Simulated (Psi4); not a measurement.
# CH5Bi (BiH2Me) at MP2/def2-TZVPP (density fitting, core potential, density fitting for correlation, sweep point 4)

Aim: the energy change on altering one bond length of CH5Bi (BiH2Me) at MP2/def2-TZVPP (density fitting, core potential, density fitting for correlation, sweep point 4), from 2 runs. The job is set up through a Python script.

The results are computed with Psi4 1.11.

## Step 1: The molecule

CH5Bi: 7 atoms, total charge 0, spin state singlet. As SMILES, `[H][Bi]([H])[CH3]`. The shape comes from GFN2-xTB, which is rough for such elements, and wasn't checked as a minimum.

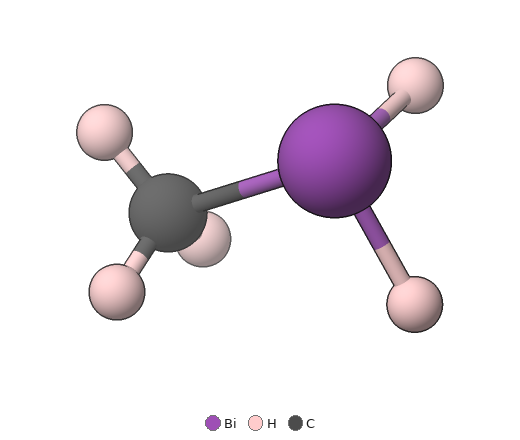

Viewed from a chosen angle; bismuth purple, hydrogen pink, carbon dark grey.

## Step 2: The energy at MP2/def2-TZVPP (density fitting, core potential, density fitting for correlation, sweep point 4)

ch5bi.py

```python
import psi4

psi4.set_memory('1600 MB')
psi4.set_num_threads(1)
psi4.set_output_file('output.dat', False)

m = psi4.geometry("""
0 1
Bi     0.92407607     1.69561346     2.04012943
H      3.68375652     1.66492430     0.12710298
H     -0.37167133     4.03634162     0.00999665
C     -0.84788232    -1.46941324    -0.26870016
H      0.17538548    -3.20820694     0.05805239
H     -0.76275016    -0.99775650    -2.25092838
H     -2.80093316    -1.72150271     0.28434709
units bohr
symmetry c1
""")

psi4.set_options({
    'puream': True,
    'scf_type': 'df',
    'num_frozen_docc': 5,
})

E, wfn = psi4.energy('mp2/def2-TZVPP', return_wfn=True)
print(f'mp2/def2-TZVPP energy: {E:.10f} Eh')
```

Command:

```bash
python ch5bi.py
```

output.dat:

```text
[...]
    !!!  WARNING: ECP capability is in beta. Please check occupations closely.  !!!
[...]
  Running in c1 symmetry.
[...]
  Nuclear repulsion =   71.754712102007048
[...]
  Multiplicity = 1
[...]
  Nalpha       = 17
  Nbeta        = 17
[...]
    Number of basis functions: 151
[...]
   @DF-RHF iter   1:  -254.13104726886505   -2.12977e+00   3.91840e-03 DIIS/ADIIS
[...]
   @DF-RHF iter  12:  -254.31555767241628   -1.89857e-11   4.90107e-09 DIIS
[...]
    Orbital Energies [Eh]
    ---------------------
    Doubly Occupied:
       1A    -11.220523     2A     -6.675406     3A     -4.254405
       4A     -4.253765     5A     -4.249593     6A     -1.314443
       7A     -1.312847     8A     -1.305609     9A     -1.305481
      10A     -1.301448    11A     -0.935749    12A     -0.746895
      13A     -0.560326    14A     -0.559369    15A     -0.425443
      16A     -0.404670    17A     -0.346373
[...]
  @DF-RHF Final Energy:  -254.31555767241628
   => Energetics <=
    Nuclear Repulsion Energy =             71.7547121020070477
    One-Electron Energy =                -569.7958490428961795
    Two-Electron Energy =                 243.7255792684728704
    Total Energy =                       -254.3155576724162756
[...]
 Multipole Moments:
 ------------------------------------------------------------------------------------
     Multipole            Electronic (a.u.)      Nuclear  (a.u.)        Total (a.u.)
 ------------------------------------------------------------------------------------
 L = 1.  Multiply by 2.5417464519 to convert [e a0] to [Debye]
 Dipole X            :         11.2793464          -11.4176515           -0.1383050
 Dipole Y            :         20.4398002          -20.6614434           -0.2216432
 Dipole Z            :         20.1382186          -19.8422157            0.2960029
 Magnitude           :                                                    0.3948059
[...]
```

Standard output:

```text
mp2/def2-TZVPP energy: -254.9521943648 Eh
```

Run time: 6.6 s. Hardware: 1 thread of Intel Xeon at 2.70GHz, shared host; peak memory 0.28 GiB.

## Step 3: The distorted shape at the same level

job.py

```python
import psi4

psi4.set_memory(1600000000)
psi4.set_num_threads(1)
psi4.set_output_file('run.log', False)

mol = psi4.geometry("""
0 1
Bi     1.31472404     1.74603702     1.92950864
H      4.07440448     1.71534787     0.01648219
H      0.01897663     4.08676518    -0.10062414
C     -0.45723435    -1.41898968    -0.37932095
H      0.56603345    -3.15778338    -0.05256840
H     -0.37210219    -0.94733293    -2.36154916
H     -2.80093316    -1.72150271     0.28434709
units bohr
symmetry c1
""")

psi4.set_options({
    'basis': 'def2-TZVPP',
    'puream': True,
    'scf_type': 'df',
    'num_frozen_docc': 5,
})

E, wfn = psi4.energy("mp2", return_wfn=True)
print(f'mp2 energy: {E:.10f} Eh')
```

Command:

```bash
python job.py
```

run.log:

```text
[...]
    !!!  WARNING: ECP capability is in beta. Please check occupations closely.  !!!
[...]
  Running in c1 symmetry.
[...]
  Nuclear repulsion =   70.987072810202463
[...]
  Multiplicity = 1
[...]
  Nalpha       = 17
  Nbeta        = 17
[...]
    Number of basis functions: 151
[...]
   @DF-RHF iter   1:  -254.10785665999421   -2.20346e+00   3.88870e-03 DIIS/ADIIS
[...]
   @DF-RHF iter  12:  -254.29413668540639   -1.63993e-11   4.53030e-09 DIIS
[...]
    Orbital Energies [Eh]
    ---------------------
    Doubly Occupied:
       1A    -11.243878     2A     -6.677246     3A     -4.256210
       4A     -4.255648     5A     -4.251459     6A     -1.316222
       7A     -1.314795     8A     -1.307470     9A     -1.307331
      10A     -1.303313    11A     -0.919065    12A     -0.745290
      13A     -0.563681    14A     -0.518086    15A     -0.425746
      16A     -0.403365    17A     -0.348645
[...]
  @DF-RHF Final Energy:  -254.29413668540639
   => Energetics <=
    Nuclear Repulsion Energy =             70.9870728102024628
    One-Electron Energy =                -568.2475173771879327
    Two-Electron Energy =                 242.9663078815790982
    Total Energy =                       -254.2941366854063858
[...]
 Multipole Moments:
 ------------------------------------------------------------------------------------
     Multipole            Electronic (a.u.)      Nuclear  (a.u.)        Total (a.u.)
 ------------------------------------------------------------------------------------
 L = 1.  Multiply by 2.5417464519 to convert [e a0] to [Debye]
 Dipole X            :         11.6978661          -11.7490746           -0.0512085
 Dipole Y            :         20.5265463          -20.7042224           -0.1776762
 Dipole Z            :         20.0460794          -19.7483658            0.2977136
 Magnitude           :                                                    0.3504633
[...]
```

The script printed:

```text
mp2 energy: -254.9326155048 Eh
```

Run time: 6.6 s. Hardware: 1 thread of Intel Xeon at 2.70GHz, shared host; peak memory 0.28 GiB.

## Step 4: Results

Level: MP2/def2-TZVPP (density fitting, core potential, density fitting for correlation, sweep point 4), 5 core orbitals frozen.

| quantity | value |
| --- | --- |
| first shape: total energy | -254.95219 Eh |
| first shape: HOMO energy (Hartree–Fock orbitals) | -9.43 eV |
| first shape: LUMO energy (Hartree–Fock orbitals) | 2.25 eV |
| first shape: HOMO–LUMO gap (Hartree–Fock orbitals) | 11.67 eV |
| first shape: correlation energy (5 core orbitals frozen) | -636.6 mEh |
| distorted shape: total energy | -254.93262 Eh |
| distorted shape: HOMO energy (Hartree–Fock orbitals) | -9.49 eV |
| distorted shape: LUMO energy (Hartree–Fock orbitals) | 2.19 eV |
| distorted shape: HOMO–LUMO gap (Hartree–Fock orbitals) | 11.68 eV |
| distorted shape: correlation energy (5 core orbitals frozen) | -638.5 mEh |
| energy change with the C4–H7 bond stretched from 1.082 to 1.299 Å | 0.533 eV |

In words: With the C4–H7 bond stretched from 1.082 to 1.299 Å the energy rises by 0.53 eV (51.4 kJ/mol). The first shape isn't relaxed at this level, so the change isn't measured from a minimum.
